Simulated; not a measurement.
**Molecular dynamics, with input and output: AlH4ClO2 (part 1 of 5)**

AlH4ClO2, computed with RHF/def2-SVP.

It belongs to a series of runs on one base structure; here: dynamics from the highest image of the converged band. Figures and captions count atoms from 1; the log counts them from 0 in places.

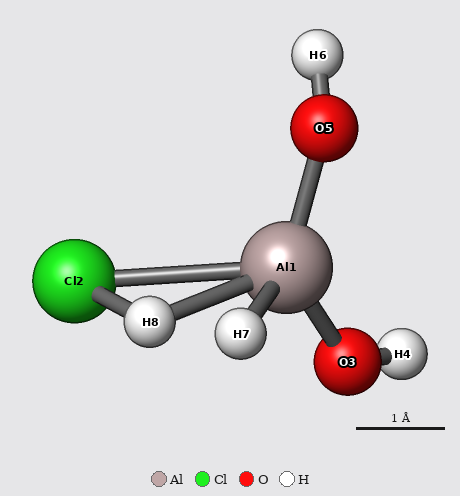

**Figure 1.** The starting structure (ball-and-stick view, seen at a tilt; atoms are numbered from 1 in the order of the input). Sticks mark near contacts. Bond lengths as drawn: Al–Cl 2.45 Å, Al–H 1.66 to 1.90 Å, Al–O 1.67 to 1.68 Å, Cl–H 1.48 Å and H–O 0.94 Å.

### Input
```yaml
crystal:
  periodic: [false, false, false]
  atoms:
    - { symbol: Al, position_ang: [0.024705, 0.293961, -0.056366] }
    - { symbol: Cl, position_ang: [0.012159, 0.08879, 2.382123] }
    - { symbol: O, position_ang: [1.519698, -0.212445, -0.625973] }
    - { symbol: H, position_ang: [1.794878, -0.86945, -1.238322] }
    - { symbol: O, position_ang: [-1.476628, -0.136729, -0.658713] }
    - { symbol: H, position_ang: [-2.072969, -0.860704, -0.660219] }
    - { symbol: H, position_ang: [0.080981, 1.8527, 0.521709] }
    - { symbol: H, position_ang: [0.061775, 1.310376, 1.55436] }
basis:
  gaussian: { orbitals: def2-SVP }
hamiltonian:
  xc: hf
md:
  timestep: 0.5
  n_steps: 200
  ensemble: nve
  temperature: 300.0
  initial_velocities: maxwell_boltzmann
  seed: 4053
```

Launched with:
```bash
dft run input.yaml --threads 1 --pin off --max-ram 2048MiB --backend cpu --events-out ev --progress --plain --runs-dir out
```

### What the program printed
```
Engine: dft, aarch64-unknown-linux-gnu
Functional definition: HF
  exchange = exact_x
  correlation = 0
837 factors; integrals over basis functions are off by at most 4.3e-4 eV
mean field evaluation 1: about -23212.6821 eV, gradient 4.9e1 eV
mean field evaluation 2: about -23212.6866 eV, gradient 4.9e1 eV
mean field evaluation 4: about -23217.2032 eV, gradient 2.3e0 eV
mean field evaluation 8: about -23217.2247 eV, gradient 5.7e-5 eV
mean field -23217.22471832 eV, -853.2172711980 hartree, gradient 8.3e-6 eV, S^2 0.000000; 0 other end points of the search recorded, 0 dependent functions left out
the calculation of the forces begins
reference -23217.22471832 eV, -853.2172711980 hartree; 25, 25 occupied and 59, 59 virtual orbitals, 837 factors
md step     0: t =     0.00 fs  T =   300.0 K  F+E_penalty+E_count = -23217.22471832 eV  E_kin = 0.232668 eV  conserved = -23216.99205032 eV  (28 SCF iters)
these checks for a lower state are left out or cut short: starts, cluster_reference, orbital_swaps, neighbouring_geometries, increment
837 factors; integrals over basis functions are off by at most 4.3e-4 eV
mean field evaluation 16: about -23217.2181 eV, gradient 9.6e-5 eV
mean field -23217.21806361 eV, -853.2170266422 hartree, gradient 1.7e-5 eV, S^2 0.000000; 0 other end points of the search recorded, 0 dependent functions left out
the calculation of the forces begins
reference -23217.21806361 eV, -853.2170266422 hartree; 25, 25 occupied and 59, 59 virtual orbitals, 837 factors
md step     1: t =     0.50 fs  T =   291.8 K  F+E_penalty+E_count = -23217.21806361 eV  E_kin = 0.226306 eV  conserved = -23216.99175763 eV  (26 SCF iters)
[... from here on the SCF iterations and repeated set-up lines of each step are left out, up to the last step ...]
md step     2: t =     1.00 fs  T =   271.9 K  F+E_penalty+E_count = -23217.20210250 eV  E_kin = 0.210895 eV  conserved = -23216.99120707 eV  (25 SCF iters)
md step     3: t =     1.50 fs  T =   250.8 K  F+E_penalty+E_count = -23217.18523691 eV  E_kin = 0.194525 eV  conserved = -23216.99071237 eV  (26 SCF iters)
md step     4: t =     2.00 fs  T =   238.1 K  F+E_penalty+E_count = -23217.17518641 eV  E_kin = 0.184698 eV  conserved = -23216.99048838 eV  (26 SCF iters)
md step     5: t =     2.50 fs  T =   238.4 K  F+E_penalty+E_count = -23217.17548576 eV  E_kin = 0.184871 eV  conserved = -23216.99061495 eV  (25 SCF iters)
md step     6: t =     3.00 fs  T =   249.0 K  F+E_penalty+E_count = -23217.18414213 eV  E_kin = 0.193103 eV  conserved = -23216.99103955 eV  (26 SCF iters)
md step     7: t =     3.50 fs  T =   261.7 K  F+E_penalty+E_count = -23217.19450723 eV  E_kin = 0.202928 eV  conserved = -23216.99157917 eV  (25 SCF iters)
md step     8: t =     4.00 fs  T =   266.0 K  F+E_penalty+E_count = -23217.19827719 eV  E_kin = 0.206333 eV  conserved = -23216.99194399 eV  (25 SCF iters)
md step     9: t =     4.50 fs  T =   255.6 K  F+E_penalty+E_count = -23217.19006184 eV  E_kin = 0.198209 eV  conserved = -23216.99185294 eV  (25 SCF iters)
md step    10: t =     5.00 fs  T =   232.5 K  F+E_penalty+E_count = -23217.17156341 eV  E_kin = 0.180300 eV  conserved = -23216.99126388 eV  (26 SCF iters)
md step    11: t =     5.50 fs  T =   208.0 K  F+E_penalty+E_count = -23217.15190261 eV  E_kin = 0.161355 eV  conserved = -23216.99054770 eV  (26 SCF iters)
md step    12: t =     6.00 fs  T =   195.5 K  F+E_penalty+E_count = -23217.14186484 eV  E_kin = 0.151583 eV  conserved = -23216.99028152 eV  (26 SCF iters)
md step    13: t =     6.50 fs  T =   199.5 K  F+E_penalty+E_count = -23217.14542851 eV  E_kin = 0.154732 eV  conserved = -23216.99069664 eV  (25 SCF iters)
md step    14: t =     7.00 fs  T =   212.8 K  F+E_penalty+E_count = -23217.15642842 eV  E_kin = 0.165002 eV  conserved = -23216.99142671 eV  (26 SCF iters)
md step    15: t =     7.50 fs  T =   221.7 K  F+E_penalty+E_count = -23217.16383900 eV  E_kin = 0.171936 eV  conserved = -23216.99190264 eV  (25 SCF iters)
md step    16: t =     8.00 fs  T =   217.1 K  F+E_penalty+E_count = -23217.16020445 eV  E_kin = 0.168345 eV  conserved = -23216.99185921 eV  (25 SCF iters)
md step    17: t =     8.50 fs  T =   199.2 K  F+E_penalty+E_count = -23217.14588206 eV  E_kin = 0.154460 eV  conserved = -23216.99142203 eV  (25 SCF iters)
md step    18: t =     9.00 fs  T =   176.1 K  F+E_penalty+E_count = -23217.12743072 eV  E_kin = 0.136543 eV  conserved = -23216.99088808 eV  (25 SCF iters)
md step    19: t =     9.50 fs  T =   158.1 K  F+E_penalty+E_count = -23217.11312741 eV  E_kin = 0.122608 eV  conserved = -23216.99051892 eV  (25 SCF iters)
md step    20: t =    10.00 fs  T =   152.6 K  F+E_penalty+E_count = -23217.10879697 eV  E_kin = 0.118339 eV  conserved = -23216.99045795 eV  (25 SCF iters)
md step    21: t =    10.50 fs  T =   160.8 K  F+E_penalty+E_count = -23217.11543454 eV  E_kin = 0.124712 eV  conserved = -23216.99072237 eV  (29 SCF iters)
md step    22: t =    11.00 fs  T =   177.5 K  F+E_penalty+E_count = -23217.12890623 eV  E_kin = 0.137699 eV  conserved = -23216.99120745 eV  (26 SCF iters)
md step    23: t =    11.50 fs  T =   193.4 K  F+E_penalty+E_count = -23217.14168472 eV  E_kin = 0.149993 eV  conserved = -23216.99169216 eV  (26 SCF iters)
md step    24: t =    12.00 fs  T =   199.3 K  F+E_penalty+E_count = -23217.14642276 eV  E_kin = 0.154534 eV  conserved = -23216.99188827 eV  (26 SCF iters)
md step    25: t =    12.50 fs  T =   191.9 K  F+E_penalty+E_count = -23217.14041176 eV  E_kin = 0.148819 eV  conserved = -23216.99159291 eV  (25 SCF iters)
md step    26: t =    13.00 fs  T =   177.3 K  F+E_penalty+E_count = -23217.12845519 eV  E_kin = 0.137539 eV  conserved = -23216.99091643 eV  (25 SCF iters)
md step    27: t =    13.50 fs  T =   168.4 K  F+E_penalty+E_count = -23217.12090449 eV  E_kin = 0.130566 eV  conserved = -23216.99033812 eV  (25 SCF iters)
md step    28: t =    14.00 fs  T =   175.4 K  F+E_penalty+E_count = -23217.12641732 eV  E_kin = 0.136069 eV  conserved = -23216.99034818 eV  (25 SCF iters)
md step    29: t =    14.50 fs  T =   198.4 K  F+E_penalty+E_count = -23217.14482699 eV  E_kin = 0.153879 eV  conserved = -23216.99094764 eV  (26 SCF iters)
md step    30: t =    15.00 fs  T =   226.3 K  F+E_penalty+E_count = -23217.16713461 eV  E_kin = 0.175492 eV  conserved = -23216.99164280 eV  (26 SCF iters)
md step    31: t =    15.50 fs  T =   246.0 K  F+E_penalty+E_count = -23217.18269682 eV  E_kin = 0.190752 eV  conserved = -23216.99194522 eV  (25 SCF iters)
md step    32: t =    16.00 fs  T =   251.2 K  F+E_penalty+E_count = -23217.18659265 eV  E_kin = 0.194850 eV  conserved = -23216.99174302 eV  (25 SCF iters)
md step    33: t =    16.50 fs  T =   245.5 K  F+E_penalty+E_count = -23217.18161628 eV  E_kin = 0.190371 eV  conserved = -23216.99124573 eV  (26 SCF iters)
md step    34: t =    17.00 fs  T =   238.0 K  F+E_penalty+E_count = -23217.17530873 eV  E_kin = 0.184560 eV  conserved = -23216.99074917 eV  (25 SCF iters)
md step    35: t =    17.50 fs  T =   238.4 K  F+E_penalty+E_count = -23217.17539771 eV  E_kin = 0.184923 eV  conserved = -23216.99047441 eV  (26 SCF iters)
md step    36: t =    18.00 fs  T =   252.3 K  F+E_penalty+E_count = -23217.18622350 eV  E_kin = 0.195703 eV  conserved = -23216.99052046 eV  (26 SCF iters)
md step    37: t =    18.50 fs  T =   278.8 K  F+E_penalty+E_count = -23217.20708551 eV  E_kin = 0.216220 eV  conserved = -23216.99086541 eV  (25 SCF iters)
md step    38: t =    19.00 fs  T =   311.0 K  F+E_penalty+E_count = -23217.23260010 eV  E_kin = 0.241229 eV  conserved = -23216.99137086 eV  (25 SCF iters)
md step    39: t =    19.50 fs  T =   339.4 K  F+E_penalty+E_count = -23217.25498358 eV  E_kin = 0.263189 eV  conserved = -23216.99179410 eV  (25 SCF iters)
md step    40: t =    20.00 fs  T =   356.0 K  F+E_penalty+E_count = -23217.26792863 eV  E_kin = 0.276068 eV  conserved = -23216.99186039 eV  (25 SCF iters)
md step    41: t =    20.50 fs  T =   360.2 K  F+E_penalty+E_count = -23217.27076617 eV  E_kin = 0.279322 eV  conserved = -23216.99144371 eV  (25 SCF iters)
md step    42: t =    21.00 fs  T =   360.2 K  F+E_penalty+E_count = -23217.27010658 eV  E_kin = 0.279336 eV  conserved = -23216.99077021 eV  (25 SCF iters)
md step    43: t =    21.50 fs  T =   368.5 K  F+E_penalty+E_count = -23217.27617340 eV  E_kin = 0.285811 eV  conserved = -23216.99036280 eV  (25 SCF iters)
md step    44: t =    22.00 fs  T =   392.5 K  F+E_penalty+E_count = -23217.29502773 eV  E_kin = 0.304439 eV  conserved = -23216.99058899 eV  (28 SCF iters)
md step    45: t =    22.50 fs  T =   428.1 K  F+E_penalty+E_count = -23217.32327272 eV  E_kin = 0.332011 eV  conserved = -23216.99126220 eV  (24 SCF iters)
md step    46: t =    23.00 fs  T =   462.8 K  F+E_penalty+E_count = -23217.35076598 eV  E_kin = 0.358930 eV  conserved = -23216.99183564 eV  (24 SCF iters)
md step    47: t =    23.50 fs  T =   485.7 K  F+E_penalty+E_count = -23217.36863763 eV  E_kin = 0.376706 eV  conserved = -23216.99193195 eV  (24 SCF iters)
md step    48: t =    24.00 fs  T =   494.5 K  F+E_penalty+E_count = -23217.37509666 eV  E_kin = 0.383518 eV  conserved = -23216.99157838 eV  (25 SCF iters)
md step    49: t =    24.50 fs  T =   495.5 K  F+E_penalty+E_count = -23217.37532629 eV  E_kin = 0.384275 eV  conserved = -23216.99105079 eV  (25 SCF iters)
md step    50: t =    25.00 fs  T =   498.7 K  F+E_penalty+E_count = -23217.37742210 eV  E_kin = 0.386786 eV  conserved = -23216.99063630 eV  (26 SCF iters)
md step    51: t =    25.50 fs  T =   512.4 K  F+E_penalty+E_count = -23217.38789399 eV  E_kin = 0.397384 eV  conserved = -23216.99050954 eV  (25 SCF iters)
md step    52: t =    26.00 fs  T =   539.1 K  F+E_penalty+E_count = -23217.40880044 eV  E_kin = 0.418088 eV  conserved = -23216.99071201 eV  (25 SCF iters)
md step    53: t =    26.50 fs  T =   574.9 K  F+E_penalty+E_count = -23217.43701999 eV  E_kin = 0.445855 eV  conserved = -23216.99116487 eV  (25 SCF iters)
md step    54: t =    27.00 fs  T =   611.0 K  F+E_penalty+E_count = -23217.46553478 eV  E_kin = 0.473855 eV  conserved = -23216.99167999 eV  (25 SCF iters)
md step    55: t =    27.50 fs  T =   637.6 K  F+E_penalty+E_count = -23217.48649516 eV  E_kin = 0.494507 eV  conserved = -23216.99198811 eV  (25 SCF iters)
md step    56: t =    28.00 fs  T =   649.3 K  F+E_penalty+E_count = -23217.49545133 eV  E_kin = 0.503606 eV  conserved = -23216.99184563 eV  (25 SCF iters)
md step    57: t =    28.50 fs  T =   649.5 K  F+E_penalty+E_count = -23217.49493830 eV  E_kin = 0.503695 eV  conserved = -23216.99124321 eV  (25 SCF iters)
md step    58: t =    29.00 fs  T =   649.5 K  F+E_penalty+E_count = -23217.49430160 eV  E_kin = 0.503745 eV  conserved = -23216.99055667 eV  (25 SCF iters)
md step    59: t =    29.50 fs  T =   662.2 K  F+E_penalty+E_count = -23217.50388650 eV  E_kin = 0.513547 eV  conserved = -23216.99033904 eV  (25 SCF iters)
md step    60: t =    30.00 fs  T =   691.3 K  F+E_penalty+E_count = -23217.52696550 eV  E_kin = 0.536183 eV  conserved = -23216.99078248 eV  (25 SCF iters)
md step    61: t =    30.50 fs  T =   729.1 K  F+E_penalty+E_count = -23217.55693527 eV  E_kin = 0.565426 eV  conserved = -23216.99150967 eV  (25 SCF iters)
md step    62: t =    31.00 fs  T =   761.8 K  F+E_penalty+E_count = -23217.58280463 eV  E_kin = 0.590841 eV  conserved = -23216.99196389 eV  (25 SCF iters)
md step    63: t =    31.50 fs  T =   780.8 K  F+E_penalty+E_count = -23217.59743775 eV  E_kin = 0.605533 eV  conserved = -23216.99190442 eV  (25 SCF iters)
md step    64: t =    32.00 fs  T =   786.5 K  F+E_penalty+E_count = -23217.60141437 eV  E_kin = 0.609940 eV  conserved = -23216.99147481 eV  (25 SCF iters)
md step    65: t =    32.50 fs  T =   786.7 K  F+E_penalty+E_count = -23217.60113242 eV  E_kin = 0.610159 eV  conserved = -23216.99097334 eV  (23 SCF iters)
md step    66: t =    33.00 fs  T =   791.2 K  F+E_penalty+E_count = -23217.60429752 eV  E_kin = 0.613650 eV  conserved = -23216.99064789 eV  (23 SCF iters)
md step    67: t =    33.50 fs  T =   806.3 K  F+E_penalty+E_count = -23217.61596560 eV  E_kin = 0.625343 eV  conserved = -23216.99062227 eV  (29 SCF iters)
md step    68: t =    34.00 fs  T =   832.4 K  F+E_penalty+E_count = -23217.63648237 eV  E_kin = 0.645585 eV  conserved = -23216.99089756 eV  (23 SCF iters)
md step    69: t =    34.50 fs  T =   864.0 K  F+E_penalty+E_count = -23217.66145175 eV  E_kin = 0.670089 eV  conserved = -23216.99136301 eV  (23 SCF iters)
md step    70: t =    35.00 fs  T =   892.0 K  F+E_penalty+E_count = -23217.68357894 eV  E_kin = 0.691775 eV  conserved = -23216.99180383 eV  (23 SCF iters)
md step    71: t =    35.50 fs  T =   908.0 K  F+E_penalty+E_count = -23217.69615094 eV  E_kin = 0.704202 eV  conserved = -23216.99194877 eV  (23 SCF iters)
md step    72: t =    36.00 fs  T =   909.8 K  F+E_penalty+E_count = -23217.69721376 eV  E_kin = 0.705591 eV  conserved = -23216.99162315 eV  (23 SCF iters)
md step    73: t =    36.50 fs  T =   903.9 K  F+E_penalty+E_count = -23217.69199745 eV  E_kin = 0.701028 eV  conserved = -23216.99096984 eV  (23 SCF iters)
md step    74: t =    37.00 fs  T =   902.6 K  F+E_penalty+E_count = -23217.69046450 eV  E_kin = 0.699986 eV  conserved = -23216.99047871 eV  (23 SCF iters)
md step    75: t =    37.50 fs  T =   914.7 K  F+E_penalty+E_count = -23217.69995956 eV  E_kin = 0.709368 eV  conserved = -23216.99059156 eV  (23 SCF iters)
md step    76: t =    38.00 fs  T =   938.2 K  F+E_penalty+E_count = -23217.71882636 eV  E_kin = 0.727603 eV  conserved = -23216.99122309 eV  (23 SCF iters)
md step    77: t =    38.50 fs  T =   961.6 K  F+E_penalty+E_count = -23217.73765230 eV  E_kin = 0.745812 eV  conserved = -23216.99184026 eV  (23 SCF iters)
md step    78: t =    39.00 fs  T =   973.5 K  F+E_penalty+E_count = -23217.74702539 eV  E_kin = 0.755023 eV  conserved = -23216.99200245 eV  (24 SCF iters)
md step    79: t =    39.50 fs  T =   970.3 K  F+E_penalty+E_count = -23217.74420396 eV  E_kin = 0.752521 eV  conserved = -23216.99168297 eV  (23 SCF iters)
md step    80: t =    40.00 fs  T =   957.6 K  F+E_penalty+E_count = -23217.73382969 eV  E_kin = 0.742682 eV  conserved = -23216.99114775 eV  (23 SCF iters)
md step    81: t =    40.50 fs  T =   945.6 K  F+E_penalty+E_count = -23217.72406628 eV  E_kin = 0.733367 eV  conserved = -23216.99069920 eV  (24 SCF iters)
md step    82: t =    41.00 fs  T =   943.0 K  F+E_penalty+E_count = -23217.72189517 eV  E_kin = 0.731365 eV  conserved = -23216.99053033 eV  (23 SCF iters)
md step    83: t =    41.50 fs  T =   953.2 K  F+E_penalty+E_count = -23217.72997096 eV  E_kin = 0.739275 eV  conserved = -23216.99069581 eV  (23 SCF iters)
md step    84: t =    42.00 fs  T =   972.9 K  F+E_penalty+E_count = -23217.74567443 eV  E_kin = 0.754546 eV  conserved = -23216.99112819 eV  (23 SCF iters)
md step    85: t =    42.50 fs  T =   993.6 K  F+E_penalty+E_count = -23217.76221271 eV  E_kin = 0.770561 eV  conserved = -23216.99165139 eV  (24 SCF iters)
md step    86: t =    43.00 fs  T =  1005.1 K  F+E_penalty+E_count = -23217.77150868 eV  E_kin = 0.779504 eV  conserved = -23216.99200437 eV  (24 SCF iters)
md step    87: t =    43.50 fs  T =  1001.1 K  F+E_penalty+E_count = -23217.76834204 eV  E_kin = 0.776415 eV  conserved = -23216.99192727 eV  (23 SCF iters)
md step    88: t =    44.00 fs  T =   983.5 K  F+E_penalty+E_count = -23217.75417170 eV  E_kin = 0.762793 eV  conserved = -23216.99137918 eV  (27 SCF iters)
md step    89: t =    44.50 fs  T =   963.0 K  F+E_penalty+E_count = -23217.73757285 eV  E_kin = 0.746892 eV  conserved = -23216.99068076 eV  (27 SCF iters)
md step    90: t =    45.00 fs  T =   952.6 K  F+E_penalty+E_count = -23217.72915058 eV  E_kin = 0.738774 eV  conserved = -23216.99037611 eV  (27 SCF iters)
md step    91: t =    45.50 fs  T =   957.7 K  F+E_penalty+E_count = -23217.73349642 eV  E_kin = 0.742774 eV  conserved = -23216.99072262 eV  (26 SCF iters)
md step    92: t =    46.00 fs  T =   972.3 K  F+E_penalty+E_count = -23217.74547924 eV  E_kin = 0.754074 eV  conserved = -23216.99140525 eV  (28 SCF iters)
md step    93: t =    46.50 fs  T =   983.7 K  F+E_penalty+E_count = -23217.75478745 eV  E_kin = 0.762910 eV  conserved = -23216.99187749 eV  (27 SCF iters)
md step    94: t =    47.00 fs  T =   982.7 K  F+E_penalty+E_count = -23217.75399908 eV  E_kin = 0.762134 eV  conserved = -23216.99186470 eV  (27 SCF iters)
md step    95: t =    47.50 fs  T =   968.9 K  F+E_penalty+E_count = -23217.74293998 eV  E_kin = 0.751465 eV  conserved = -23216.99147523 eV  (28 SCF iters)
md step    96: t =    48.00 fs  T =   949.4 K  F+E_penalty+E_count = -23217.72734326 eV  E_kin = 0.736354 eV  conserved = -23216.99098883 eV  (27 SCF iters)
md step    97: t =    48.50 fs  T =   933.5 K  F+E_penalty+E_count = -23217.71464449 eV  E_kin = 0.723993 eV  conserved = -23216.99065177 eV  (27 SCF iters)
md step    98: t =    49.00 fs  T =   927.7 K  F+E_penalty+E_count = -23217.71008651 eV  E_kin = 0.719498 eV  conserved = -23216.99058873 eV  (27 SCF iters)
md step    99: t =    49.50 fs  T =   933.2 K  F+E_penalty+E_count = -23217.71460315 eV  E_kin = 0.723788 eV  conserved = -23216.99081512 eV  (27 SCF iters)
md step   100: t =    50.00 fs  T =   945.6 K  F+E_penalty+E_count = -23217.72459076 eV  E_kin = 0.733353 eV  conserved = -23216.99123773 eV  (27 SCF iters)
md step   101: t =    50.50 fs  T =   956.4 K  F+E_penalty+E_count = -23217.73343521 eV  E_kin = 0.741766 eV  conserved = -23216.99166955 eV  (28 SCF iters)
md step   102: t =    51.00 fs  T =   957.6 K  F+E_penalty+E_count = -23217.73456628 eV  E_kin = 0.742706 eV  conserved = -23216.99186050 eV  (27 SCF iters)
md step   103: t =    51.50 fs  T =   946.1 K  F+E_penalty+E_count = -23217.72535753 eV  E_kin = 0.733738 eV  conserved = -23216.99161944 eV  (28 SCF iters)
md step   104: t =    52.00 fs  T =   926.9 K  F+E_penalty+E_count = -23217.70984854 eV  E_kin = 0.718832 eV  conserved = -23216.99101623 eV  (28 SCF iters)
md step   105: t =    52.50 fs  T =   911.4 K  F+E_penalty+E_count = -23217.69732442 eV  E_kin = 0.706841 eV  conserved = -23216.99048362 eV  (28 SCF iters)
md step   106: t =    53.00 fs  T =   909.5 K  F+E_penalty+E_count = -23217.69584357 eV  E_kin = 0.705360 eV  conserved = -23216.99048330 eV  (28 SCF iters)
md step   107: t =    53.50 fs  T =   921.2 K  F+E_penalty+E_count = -23217.70545389 eV  E_kin = 0.714414 eV  conserved = -23216.99103983 eV  (27 SCF iters)
md step   108: t =    54.00 fs  T =   936.3 K  F+E_penalty+E_count = -23217.71785483 eV  E_kin = 0.726166 eV  conserved = -23216.99168917 eV  (32 SCF iters)
md step   109: t =    54.50 fs  T =   942.8 K  F+E_penalty+E_count = -23217.72314521 eV  E_kin = 0.731191 eV  conserved = -23216.99195383 eV  (33 SCF iters)
md step   110: t =    55.00 fs  T =   935.2 K  F+E_penalty+E_count = -23217.71699643 eV  E_kin = 0.725271 eV  conserved = -23216.99172577 eV  (33 SCF iters)
md step   111: t =    55.50 fs  T =   917.2 K  F+E_penalty+E_count = -23217.70257021 eV  E_kin = 0.711349 eV  conserved = -23216.99122167 eV  (32 SCF iters)
md step   112: t =    56.00 fs  T =   898.3 K  F+E_penalty+E_count = -23217.68745174 eV  E_kin = 0.696710 eV  conserved = -23216.99074129 eV  (36 SCF iters)
```

The run behind this (8 atoms in its input) took 3.9 min of wall time on one thread of Arm Neoverse V1, with a peak memory of 0.14 GiB. The host was shared with other jobs. The program was a development build.
